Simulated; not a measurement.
## C2H4Al2: molecular dynamics (part 1 of 3)

System: C2H4Al2.
Method: RKS B3LYP/STO-3G.

It belongs to a series of runs on one base structure; here: dynamics from the start. Figures and captions count atoms from 1; the log counts them from 0 in places.

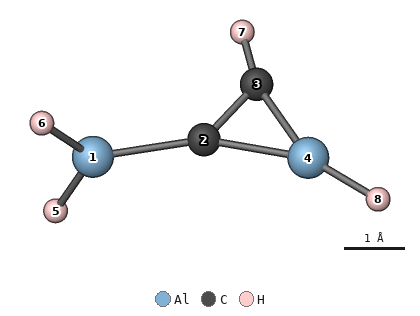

*The starting structure (ball-and-stick view, seen at a tilt; atoms are numbered from 1 in the order of the input). Sticks mark near contacts.*

Bond lengths as drawn: Al–C 1.78 to 1.89 Å, Al–H 1.49 to 1.50 Å, C–C 1.39 Å and C–H 1.11 Å.

**Results in brief**

- outcome: finished
- mean temperature over the second half: 349 K
- trajectory: 250 steps, 125 fs
- ensemble: nvt_langevin
- temperature in the input: 300.0 K
- time step: 0.5 fs
- potential energy (last step): −15145.4156 eV
- mean-field energy (last step): −15145.4156 eV
- largest force (length of the vector) (last step): 3.920 eV/Å
- hardware: 1 thread of Arm Neoverse V1, 24 GiB of memory available, shared host
- wall time: 4.4 min
- peak memory: 0.079 GiB

**Notes**

So short a trajectory is not equilibrated. The logged temperature at the start can lie below the typed one, since it is counted over all degrees of freedom.

**Input file**
```yaml
crystal:
  periodic: [false, false, false]
  atoms:
    - { symbol: Al, position_ang: [-0.943974, 1.482182, -0.308047] }
    - { symbol: C, position_ang: [0.005994, -0.116123, 0.016754] }
    - { symbol: C, position_ang: [1.334969, -0.485189, 0.205708] }
    - { symbol: Al, position_ang: [0.260504, -1.897701, 0.297049] }
    - { symbol: H, position_ang: [-1.260637, 1.90572, -1.716271] }
    - { symbol: H, position_ang: [-1.509245, 2.274862, 0.838619] }
    - { symbol: H, position_ang: [2.226891, 0.168637, 0.202884] }
    - { symbol: H, position_ang: [-0.114491, -3.332389, 0.463304] }
basis:
  gaussian: { orbitals: STO-3G }
hamiltonian:
  xc: b3lyp
md:
  timestep: 0.5
  n_steps: 250
  ensemble: nvt_langevin
  temperature: 300.0
  initial_velocities: maxwell_boltzmann
  seed: 808751
  friction: 0.01
  temperature_schedule:
    - { n_steps: 62, end_temperature: 300.0 }
    - { n_steps: 188, end_temperature: 600.0 }
scf:
  lower_state_search: "off"
```

Launched with:
```bash
dft run input.yaml --threads 1 --pin off --max-ram 2048MiB --backend cpu --events-out ev --progress --plain --runs-dir out
```

**Output**
```
Engine: dft, aarch64-unknown-linux-gnu
Functional definition: B3LYP
  parameter a0 = 0.2
  parameter ax = 0.72
  parameter ac = 0.81
  exchange = (1 - a0 - ax)*slater_x + ax*b88_x + a0*exact_x
  correlation = (1 - ac)*vwn_rpa_c + ac*lyp_c
these checks for a lower state are left out or cut short: stability, starts, cluster_reference, orbital_swaps, neighbouring_geometries, increment
425 factors; integrals over basis functions are off by at most 1.6e-5 eV
mean field evaluation 1: about -15142.6651 eV, gradient 3.0e1 eV
mean field evaluation 2: about -15140.5827 eV, gradient 4.0e1 eV
mean field evaluation 4: about -15145.7844 eV, gradient 1.5e0 eV
mean field evaluation 8: about -15145.7244 eV, gradient 2.2e-2 eV
mean field -15145.72441811 eV, -556.5951062247 hartree, gradient 1.3e-6 eV, S^2 0.000000; 0 other end points of the search recorded, 0 dependent functions left out
the calculation of the forces begins
reference -15145.72461482 eV, -556.5951134537 hartree; 21, 21 occupied and 11, 11 virtual orbitals, 425 factors
md step     0: t =     0.00 fs  T =   262.5 K (target 300.0 K)  F+E_penalty+E_count = -15145.72441811 eV  E_kin = 0.271446 eV  (13 SCF iters)
these checks for a lower state are left out or cut short: stability, starts, cluster_reference, orbital_swaps, neighbouring_geometries, increment
425 factors; integrals over basis functions are off by at most 1.6e-5 eV
mean field evaluation 16: about -15145.7811 eV, gradient 4.1e-1 eV
mean field -15145.71590160 eV, -556.5947932488 hartree, gradient 7.6e-7 eV, S^2 0.000000; 0 other end points of the search recorded, 0 dependent functions left out
the calculation of the forces begins
reference -15145.71609831 eV, -556.5948004777 hartree; 21, 21 occupied and 11, 11 virtual orbitals, 425 factors
md step     1: t =     0.50 fs  T =   217.2 K (target 300.0 K)  F+E_penalty+E_count = -15145.71590160 eV  E_kin = 0.224606 eV  (20 SCF iters)
[... from here on the SCF iterations and repeated set-up lines of each step are left out, up to the last step ...]
md step     2: t =     1.00 fs  T =   195.7 K (target 300.0 K)  F+E_penalty+E_count = -15145.69460575 eV  E_kin = 0.202409 eV  (20 SCF iters)
md step     3: t =     1.50 fs  T =   182.1 K (target 300.0 K)  F+E_penalty+E_count = -15145.66689851 eV  E_kin = 0.188356 eV  (13 SCF iters)
md step     4: t =     2.00 fs  T =   159.9 K (target 300.0 K)  F+E_penalty+E_count = -15145.63962591 eV  E_kin = 0.165389 eV  (13 SCF iters)
md step     5: t =     2.50 fs  T =   127.2 K (target 300.0 K)  F+E_penalty+E_count = -15145.62043863 eV  E_kin = 0.131557 eV  (13 SCF iters)
md step     6: t =     3.00 fs  T =   124.9 K (target 300.0 K)  F+E_penalty+E_count = -15145.61087032 eV  E_kin = 0.129197 eV  (13 SCF iters)
md step     7: t =     3.50 fs  T =   124.5 K (target 300.0 K)  F+E_penalty+E_count = -15145.60980937 eV  E_kin = 0.128770 eV  (13 SCF iters)
md step     8: t =     4.00 fs  T =   134.4 K (target 300.0 K)  F+E_penalty+E_count = -15145.61574627 eV  E_kin = 0.138976 eV  (13 SCF iters)
md step     9: t =     4.50 fs  T =   148.7 K (target 300.0 K)  F+E_penalty+E_count = -15145.62386094 eV  E_kin = 0.153731 eV  (13 SCF iters)
md step    10: t =     5.00 fs  T =   145.7 K (target 300.0 K)  F+E_penalty+E_count = -15145.63026235 eV  E_kin = 0.150700 eV  (14 SCF iters)
md step    11: t =     5.50 fs  T =   145.4 K (target 300.0 K)  F+E_penalty+E_count = -15145.63278181 eV  E_kin = 0.150316 eV  (14 SCF iters)
md step    12: t =     6.00 fs  T =   148.6 K (target 300.0 K)  F+E_penalty+E_count = -15145.63090494 eV  E_kin = 0.153648 eV  (14 SCF iters)
md step    13: t =     6.50 fs  T =   149.1 K (target 300.0 K)  F+E_penalty+E_count = -15145.62406672 eV  E_kin = 0.154148 eV  (14 SCF iters)
md step    14: t =     7.00 fs  T =   149.3 K (target 300.0 K)  F+E_penalty+E_count = -15145.61170392 eV  E_kin = 0.154401 eV  (13 SCF iters)
md step    15: t =     7.50 fs  T =   126.1 K (target 300.0 K)  F+E_penalty+E_count = -15145.59598817 eV  E_kin = 0.130351 eV  (13 SCF iters)
md step    16: t =     8.00 fs  T =   120.4 K (target 300.0 K)  F+E_penalty+E_count = -15145.57891983 eV  E_kin = 0.124472 eV  (13 SCF iters)
md step    17: t =     8.50 fs  T =   117.4 K (target 300.0 K)  F+E_penalty+E_count = -15145.56240610 eV  E_kin = 0.121366 eV  (13 SCF iters)
md step    18: t =     9.00 fs  T =   110.9 K (target 300.0 K)  F+E_penalty+E_count = -15145.55002298 eV  E_kin = 0.114712 eV  (13 SCF iters)
md step    19: t =     9.50 fs  T =   100.2 K (target 300.0 K)  F+E_penalty+E_count = -15145.54333201 eV  E_kin = 0.103657 eV  (13 SCF iters)
md step    20: t =    10.00 fs  T =   103.9 K (target 300.0 K)  F+E_penalty+E_count = -15145.54206285 eV  E_kin = 0.107486 eV  (13 SCF iters)
md step    21: t =    10.50 fs  T =   110.9 K (target 300.0 K)  F+E_penalty+E_count = -15145.54616959 eV  E_kin = 0.114701 eV  (13 SCF iters)
md step    22: t =    11.00 fs  T =   108.2 K (target 300.0 K)  F+E_penalty+E_count = -15145.55610377 eV  E_kin = 0.111868 eV  (13 SCF iters)
md step    23: t =    11.50 fs  T =   113.7 K (target 300.0 K)  F+E_penalty+E_count = -15145.57040557 eV  E_kin = 0.117619 eV  (13 SCF iters)
md step    24: t =    12.00 fs  T =   133.6 K (target 300.0 K)  F+E_penalty+E_count = -15145.58796362 eV  E_kin = 0.138104 eV  (13 SCF iters)
md step    25: t =    12.50 fs  T =   156.3 K (target 300.0 K)  F+E_penalty+E_count = -15145.60767954 eV  E_kin = 0.161651 eV  (14 SCF iters)
md step    26: t =    13.00 fs  T =   172.7 K (target 300.0 K)  F+E_penalty+E_count = -15145.62546621 eV  E_kin = 0.178628 eV  (14 SCF iters)
md step    27: t =    13.50 fs  T =   186.7 K (target 300.0 K)  F+E_penalty+E_count = -15145.63613349 eV  E_kin = 0.193090 eV  (20 SCF iters)
md step    28: t =    14.00 fs  T =   186.8 K (target 300.0 K)  F+E_penalty+E_count = -15145.63770631 eV  E_kin = 0.193179 eV  (20 SCF iters)
md step    29: t =    14.50 fs  T =   168.7 K (target 300.0 K)  F+E_penalty+E_count = -15145.63073161 eV  E_kin = 0.174401 eV  (20 SCF iters)
md step    30: t =    15.00 fs  T =   163.2 K (target 300.0 K)  F+E_penalty+E_count = -15145.61755683 eV  E_kin = 0.168765 eV  (14 SCF iters)
md step    31: t =    15.50 fs  T =   140.3 K (target 300.0 K)  F+E_penalty+E_count = -15145.60270555 eV  E_kin = 0.145115 eV  (14 SCF iters)
md step    32: t =    16.00 fs  T =   134.5 K (target 300.0 K)  F+E_penalty+E_count = -15145.59127160 eV  E_kin = 0.139117 eV  (14 SCF iters)
md step    33: t =    16.50 fs  T =   131.1 K (target 300.0 K)  F+E_penalty+E_count = -15145.58652958 eV  E_kin = 0.135568 eV  (13 SCF iters)
md step    34: t =    17.00 fs  T =   141.7 K (target 300.0 K)  F+E_penalty+E_count = -15145.59144836 eV  E_kin = 0.146521 eV  (13 SCF iters)
md step    35: t =    17.50 fs  T =   156.0 K (target 300.0 K)  F+E_penalty+E_count = -15145.60588322 eV  E_kin = 0.161329 eV  (14 SCF iters)
md step    36: t =    18.00 fs  T =   195.3 K (target 300.0 K)  F+E_penalty+E_count = -15145.62592803 eV  E_kin = 0.201936 eV  (14 SCF iters)
md step    37: t =    18.50 fs  T =   223.7 K (target 300.0 K)  F+E_penalty+E_count = -15145.64617260 eV  E_kin = 0.231368 eV  (20 SCF iters)
md step    38: t =    19.00 fs  T =   238.9 K (target 300.0 K)  F+E_penalty+E_count = -15145.66183552 eV  E_kin = 0.246998 eV  (20 SCF iters)
md step    39: t =    19.50 fs  T =   245.8 K (target 300.0 K)  F+E_penalty+E_count = -15145.66920702 eV  E_kin = 0.254197 eV  (20 SCF iters)
md step    40: t =    20.00 fs  T =   240.6 K (target 300.0 K)  F+E_penalty+E_count = -15145.66583482 eV  E_kin = 0.248781 eV  (20 SCF iters)
md step    41: t =    20.50 fs  T =   219.1 K (target 300.0 K)  F+E_penalty+E_count = -15145.65322253 eV  E_kin = 0.226558 eV  (20 SCF iters)
md step    42: t =    21.00 fs  T =   203.6 K (target 300.0 K)  F+E_penalty+E_count = -15145.63364559 eV  E_kin = 0.210499 eV  (20 SCF iters)
md step    43: t =    21.50 fs  T =   184.5 K (target 300.0 K)  F+E_penalty+E_count = -15145.60901445 eV  E_kin = 0.190782 eV  (14 SCF iters)
md step    44: t =    22.00 fs  T =   149.5 K (target 300.0 K)  F+E_penalty+E_count = -15145.58453460 eV  E_kin = 0.154630 eV  (13 SCF iters)
md step    45: t =    22.50 fs  T =   129.1 K (target 300.0 K)  F+E_penalty+E_count = -15145.56399514 eV  E_kin = 0.133481 eV  (13 SCF iters)
md step    46: t =    23.00 fs  T =   115.6 K (target 300.0 K)  F+E_penalty+E_count = -15145.54920044 eV  E_kin = 0.119546 eV  (13 SCF iters)
md step    47: t =    23.50 fs  T =   116.1 K (target 300.0 K)  F+E_penalty+E_count = -15145.54350441 eV  E_kin = 0.120056 eV  (13 SCF iters)
md step    48: t =    24.00 fs  T =   118.8 K (target 300.0 K)  F+E_penalty+E_count = -15145.54799766 eV  E_kin = 0.122861 eV  (13 SCF iters)
md step    49: t =    24.50 fs  T =   137.7 K (target 300.0 K)  F+E_penalty+E_count = -15145.56126934 eV  E_kin = 0.142347 eV  (13 SCF iters)
md step    50: t =    25.00 fs  T =   155.8 K (target 300.0 K)  F+E_penalty+E_count = -15145.57788029 eV  E_kin = 0.161081 eV  (13 SCF iters)
md step    51: t =    25.50 fs  T =   171.3 K (target 300.0 K)  F+E_penalty+E_count = -15145.59340959 eV  E_kin = 0.177165 eV  (13 SCF iters)
md step    52: t =    26.00 fs  T =   195.3 K (target 300.0 K)  F+E_penalty+E_count = -15145.60420456 eV  E_kin = 0.201992 eV  (13 SCF iters)
md step    53: t =    26.50 fs  T =   197.2 K (target 300.0 K)  F+E_penalty+E_count = -15145.60745519 eV  E_kin = 0.203936 eV  (13 SCF iters)
md step    54: t =    27.00 fs  T =   181.4 K (target 300.0 K)  F+E_penalty+E_count = -15145.60374976 eV  E_kin = 0.187580 eV  (13 SCF iters)
md step    55: t =    27.50 fs  T =   179.4 K (target 300.0 K)  F+E_penalty+E_count = -15145.59470444 eV  E_kin = 0.185554 eV  (13 SCF iters)
md step    56: t =    28.00 fs  T =   167.3 K (target 300.0 K)  F+E_penalty+E_count = -15145.58278006 eV  E_kin = 0.173038 eV  (13 SCF iters)
md step    57: t =    28.50 fs  T =   169.1 K (target 300.0 K)  F+E_penalty+E_count = -15145.57105322 eV  E_kin = 0.174914 eV  (13 SCF iters)
md step    58: t =    29.00 fs  T =   167.9 K (target 300.0 K)  F+E_penalty+E_count = -15145.55985967 eV  E_kin = 0.173651 eV  (20 SCF iters)
md step    59: t =    29.50 fs  T =   165.0 K (target 300.0 K)  F+E_penalty+E_count = -15145.55214025 eV  E_kin = 0.170634 eV  (20 SCF iters)
md step    60: t =    30.00 fs  T =   174.2 K (target 300.0 K)  F+E_penalty+E_count = -15145.55258840 eV  E_kin = 0.180153 eV  (20 SCF iters)
md step    61: t =    30.50 fs  T =   196.6 K (target 300.0 K)  F+E_penalty+E_count = -15145.56495157 eV  E_kin = 0.203260 eV  (20 SCF iters)
md step    62: t =    31.00 fs  T =   227.6 K (target 300.0 K)  F+E_penalty+E_count = -15145.58887902 eV  E_kin = 0.235326 eV  (19 SCF iters)
md step    63: t =    31.50 fs  T =   247.6 K (target 300.8 K)  F+E_penalty+E_count = -15145.61604655 eV  E_kin = 0.256012 eV  (20 SCF iters)
md step    64: t =    32.00 fs  T =   254.6 K (target 302.4 K)  F+E_penalty+E_count = -15145.63987164 eV  E_kin = 0.263309 eV  (20 SCF iters)
md step    65: t =    32.50 fs  T =   280.6 K (target 304.0 K)  F+E_penalty+E_count = -15145.65819578 eV  E_kin = 0.290214 eV  (20 SCF iters)
md step    66: t =    33.00 fs  T =   269.6 K (target 305.6 K)  F+E_penalty+E_count = -15145.66765769 eV  E_kin = 0.278810 eV  (20 SCF iters)
md step    67: t =    33.50 fs  T =   275.8 K (target 307.2 K)  F+E_penalty+E_count = -15145.66556034 eV  E_kin = 0.285158 eV  (20 SCF iters)
md step    68: t =    34.00 fs  T =   258.0 K (target 308.8 K)  F+E_penalty+E_count = -15145.65009759 eV  E_kin = 0.266778 eV  (20 SCF iters)
md step    69: t =    34.50 fs  T =   235.8 K (target 310.4 K)  F+E_penalty+E_count = -15145.62449675 eV  E_kin = 0.243830 eV  (20 SCF iters)
md step    70: t =    35.00 fs  T =   197.2 K (target 312.0 K)  F+E_penalty+E_count = -15145.59560884 eV  E_kin = 0.203957 eV  (20 SCF iters)
md step    71: t =    35.50 fs  T =   153.8 K (target 313.6 K)  F+E_penalty+E_count = -15145.57074137 eV  E_kin = 0.158997 eV  (14 SCF iters)
md step    72: t =    36.00 fs  T =   151.3 K (target 315.2 K)  F+E_penalty+E_count = -15145.55421837 eV  E_kin = 0.156446 eV  (14 SCF iters)
md step    73: t =    36.50 fs  T =   163.0 K (target 316.8 K)  F+E_penalty+E_count = -15145.55189578 eV  E_kin = 0.168574 eV  (13 SCF iters)
md step    74: t =    37.00 fs  T =   190.4 K (target 318.4 K)  F+E_penalty+E_count = -15145.56559896 eV  E_kin = 0.196867 eV  (13 SCF iters)
md step    75: t =    37.50 fs  T =   201.7 K (target 319.9 K)  F+E_penalty+E_count = -15145.58855990 eV  E_kin = 0.208567 eV  (13 SCF iters)
md step    76: t =    38.00 fs  T =   233.1 K (target 321.5 K)  F+E_penalty+E_count = -15145.61524678 eV  E_kin = 0.240998 eV  (13 SCF iters)
md step    77: t =    38.50 fs  T =   265.3 K (target 323.1 K)  F+E_penalty+E_count = -15145.63934011 eV  E_kin = 0.274345 eV  (13 SCF iters)
md step    78: t =    39.00 fs  T =   299.3 K (target 324.7 K)  F+E_penalty+E_count = -15145.65379065 eV  E_kin = 0.309456 eV  (20 SCF iters)
md step    79: t =    39.50 fs  T =   295.7 K (target 326.3 K)  F+E_penalty+E_count = -15145.65408904 eV  E_kin = 0.305760 eV  (20 SCF iters)
md step    80: t =    40.00 fs  T =   263.1 K (target 327.9 K)  F+E_penalty+E_count = -15145.64007834 eV  E_kin = 0.272100 eV  (20 SCF iters)
md step    81: t =    40.50 fs  T =   243.4 K (target 329.5 K)  F+E_penalty+E_count = -15145.61646414 eV  E_kin = 0.251731 eV  (13 SCF iters)
md step    82: t =    41.00 fs  T =   220.2 K (target 331.1 K)  F+E_penalty+E_count = -15145.58839923 eV  E_kin = 0.227750 eV  (13 SCF iters)
md step    83: t =    41.50 fs  T =   194.4 K (target 332.7 K)  F+E_penalty+E_count = -15145.56006858 eV  E_kin = 0.201054 eV  (13 SCF iters)
md step    84: t =    42.00 fs  T =   171.4 K (target 334.3 K)  F+E_penalty+E_count = -15145.53540108 eV  E_kin = 0.177256 eV  (13 SCF iters)
md step    85: t =    42.50 fs  T =   147.1 K (target 335.9 K)  F+E_penalty+E_count = -15145.51902592 eV  E_kin = 0.152086 eV  (13 SCF iters)
md step    86: t =    43.00 fs  T =   157.8 K (target 337.5 K)  F+E_penalty+E_count = -15145.51493101 eV  E_kin = 0.163179 eV  (13 SCF iters)
md step    87: t =    43.50 fs  T =   147.5 K (target 339.1 K)  F+E_penalty+E_count = -15145.52277157 eV  E_kin = 0.152563 eV  (13 SCF iters)
md step    88: t =    44.00 fs  T =   160.4 K (target 340.7 K)  F+E_penalty+E_count = -15145.53957133 eV  E_kin = 0.165823 eV  (13 SCF iters)
md step    89: t =    44.50 fs  T =   181.1 K (target 342.3 K)  F+E_penalty+E_count = -15145.56270730 eV  E_kin = 0.187290 eV  (14 SCF iters)
md step    90: t =    45.00 fs  T =   207.4 K (target 343.9 K)  F+E_penalty+E_count = -15145.58916491 eV  E_kin = 0.214428 eV  (14 SCF iters)
md step    91: t =    45.50 fs  T =   227.2 K (target 345.5 K)  F+E_penalty+E_count = -15145.61393446 eV  E_kin = 0.234977 eV  (20 SCF iters)
md step    92: t =    46.00 fs  T =   258.5 K (target 347.1 K)  F+E_penalty+E_count = -15145.63217265 eV  E_kin = 0.267278 eV  (20 SCF iters)
md step    93: t =    46.50 fs  T =   238.9 K (target 348.7 K)  F+E_penalty+E_count = -15145.63902257 eV  E_kin = 0.247008 eV  (20 SCF iters)
md step    94: t =    47.00 fs  T =   232.6 K (target 350.3 K)  F+E_penalty+E_count = -15145.63397826 eV  E_kin = 0.240528 eV  (20 SCF iters)
md step    95: t =    47.50 fs  T =   237.9 K (target 351.9 K)  F+E_penalty+E_count = -15145.61804865 eV  E_kin = 0.246013 eV  (20 SCF iters)
md step    96: t =    48.00 fs  T =   230.7 K (target 353.5 K)  F+E_penalty+E_count = -15145.59430235 eV  E_kin = 0.238558 eV  (20 SCF iters)
md step    97: t =    48.50 fs  T =   195.9 K (target 355.1 K)  F+E_penalty+E_count = -15145.56953784 eV  E_kin = 0.202596 eV  (20 SCF iters)
md step    98: t =    49.00 fs  T =   182.0 K (target 356.6 K)  F+E_penalty+E_count = -15145.55015356 eV  E_kin = 0.188225 eV  (14 SCF iters)
md step    99: t =    49.50 fs  T =   180.6 K (target 358.2 K)  F+E_penalty+E_count = -15145.54266318 eV  E_kin = 0.186756 eV  (14 SCF iters)
md step   100: t =    50.00 fs  T =   208.8 K (target 359.8 K)  F+E_penalty+E_count = -15145.55175193 eV  E_kin = 0.215934 eV  (14 SCF iters)
md step   101: t =    50.50 fs  T =   236.0 K (target 361.4 K)  F+E_penalty+E_count = -15145.57445492 eV  E_kin = 0.244016 eV  (20 SCF iters)
```
